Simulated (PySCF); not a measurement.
# C$_{6}$H$_{11}$FOSi: what the fields show

```yaml
atoms:
  - { symbol: C, position_ang: [3.1033, -0.0269, 0.5856] }
  - { symbol: C, position_ang: [1.9675, -0.9606, 0.3355] }
  - { symbol: C, position_ang: [0.7565, -0.6216, -0.0871] }
  - { symbol: Si, position_ang: [-0.8941, -1.4787, -0.4263] }
  - { symbol: C, position_ang: [-1.2821, 0.4052, -0.5168] }
  - { symbol: C, position_ang: [-2.1014, 0.8748, 0.6799] }
  - { symbol: O, position_ang: [-3.3349, 0.1973, 0.7584] }
  - { symbol: C, position_ang: [0.2143, 0.7572, -0.4030] }
  - { symbol: F, position_ang: [0.4831, 1.7155, 0.5573] }
  - { symbol: H, position_ang: [3.3998, -0.0783, 1.6331] }
  - { symbol: H, position_ang: [3.9643, -0.3226, -0.0146] }
  - { symbol: H, position_ang: [2.8363, 0.9986, 0.3498] }
  - { symbol: H, position_ang: [2.1759, -2.0069, 0.5264] }
  - { symbol: H, position_ang: [-0.9977, -2.1590, -1.7190] }
  - { symbol: H, position_ang: [-1.5192, -2.2214, 0.6580] }
  - { symbol: H, position_ang: [-1.7296, 0.7989, -1.4325] }
  - { symbol: H, position_ang: [-2.2565, 1.9630, 0.6476] }
  - { symbol: H, position_ang: [-1.5779, 0.6360, 1.6079] }
  - { symbol: H, position_ang: [-3.8363, 0.3809, -0.0434] }
  - { symbol: H, position_ang: [0.6236, 1.1593, -1.3386] }
```

Geometry: GFN2-xTB.

These are results of PBE0/pcSseg-1, SCF density, gas phase, non-relativistic in PySCF 2.14.0, not measurements.

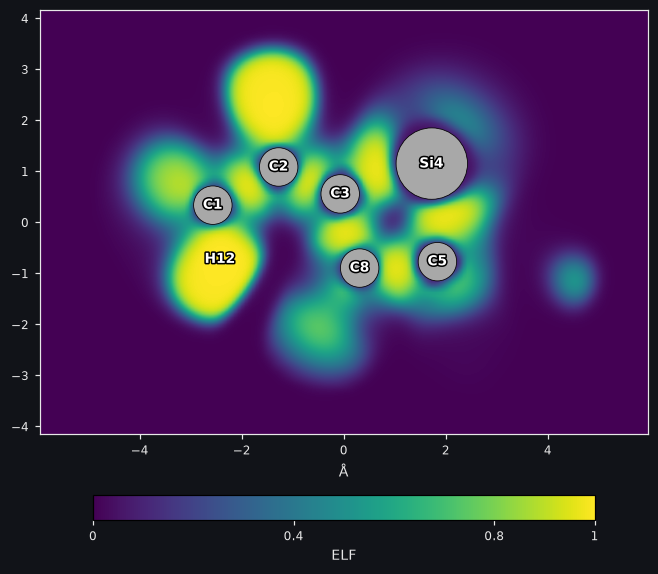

Figure 1. ELF on the plane of atoms C3, Si4 and C5. Grey discs cover the atomic cores.

What does the map show?

Answer. The section cuts through C, Si and H sites. C–C (1.33 Å): the ELF peaks at about 0.90 between the atoms: a multiple bond. C–Si (1.89 Å): the ELF peaks at about 0.95 between the atoms: localised, covalent bonding. C–C (1.49 Å): the ELF peaks at about 0.95 between the atoms: a shared electron pair. C–H (1.09 Å): the ELF climbs to about 1 towards the hydrogen, as it does in any bond to H: an ordinary covalent bond to hydrogen.

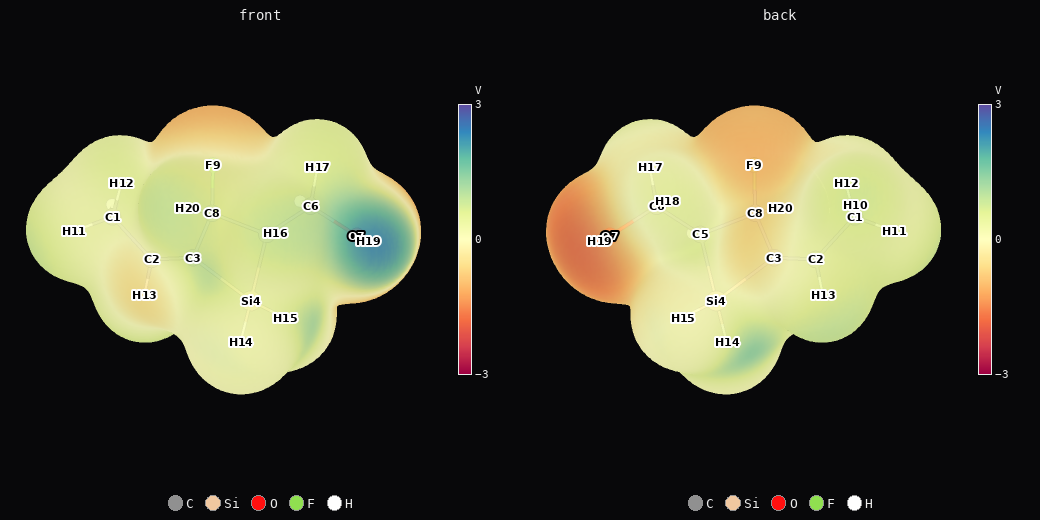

Figure 2. The electrostatic potential painted on the density surface at 0.002 e/bohr³, seen from the front and from behind; the colour scale runs from red (negative) to blue (positive).

Which sites attract a positive test charge, and which a negative one?

Answer. A positive charge is drawn to the negative regions and a negative charge to the positive ones. The most negative region (about −1.7 V) lies over O7, the most positive (about +2.2 V) over H19. O7 is a likely acceptor of a hydrogen bond.

Cost: the PBE0/pcSseg-1 NMR shielding run behind this (20 atoms in its input) took 59 s of wall time on one thread of Arm Neoverse V1, with a peak memory of 1 GiB. The host was shared with other jobs, which can slow a run.
